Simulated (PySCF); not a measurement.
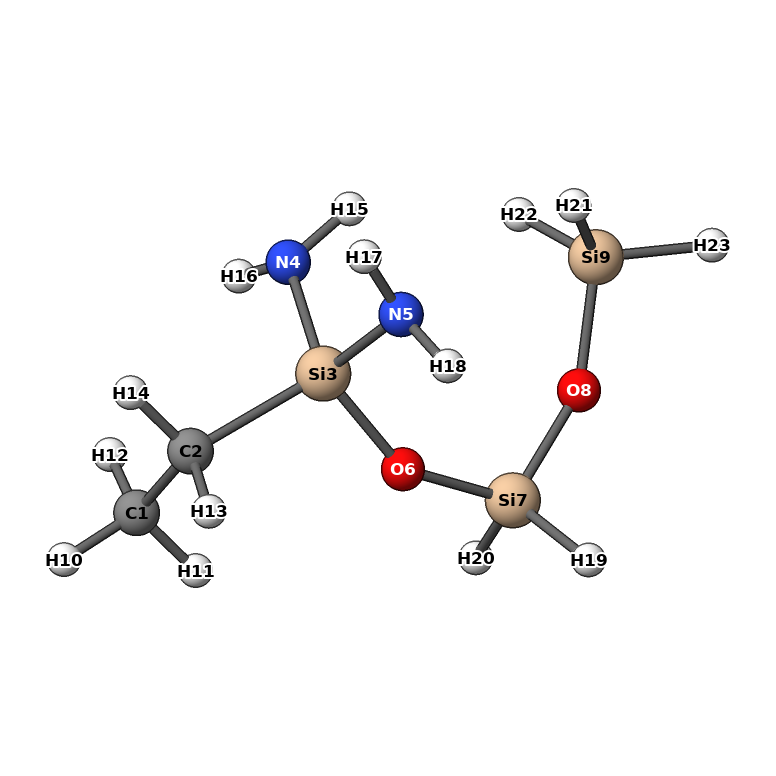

The questions are on ESP-fitted charges. Computed geometry: GFN2-xTB optimisation. No frequency run is at hand to confirm it as a minimum. Level of theory: PBE0/pcSseg-1, gas phase (PySCF 2.14.0).

Which atom carries the highest charge (most positive or least negative)?

Answer. Si3 (0.79 e).

And the lowest?

Answer. N4 (−0.95 e).

Give the ESP-fitted charges atom by atom.

```
atom  value (e)
  C1      −0.05
  C2      −0.17
 Si3       0.79
  N4      −0.95
  N5      −0.93
  O6      −0.40
 Si7       0.67
  O8      −0.44
 Si9       0.60
 H10       0.03
 H11       0.00
 H12       0.02
 H13       0.03
 H14       0.05
 H15       0.37
 H16       0.36
 H17       0.36
 H18       0.34
 H19      −0.13
 H20      −0.14
 H21      −0.11
 H22      −0.14
 H23      −0.13
```

The geometry is semi-empirical. Around Si such bond lengths and angles can be off by a tenth of an ångström or more and by several degrees, and values that hang on the shape move with them.

Time and hardware: the PBE0/pcSseg-1 NMR shielding run behind this (23 atoms in its input) took 2.3 min (wall time) on one thread of Arm Neoverse N1, with a peak memory of 1.1 GiB. The host was shared, so the time is rough.
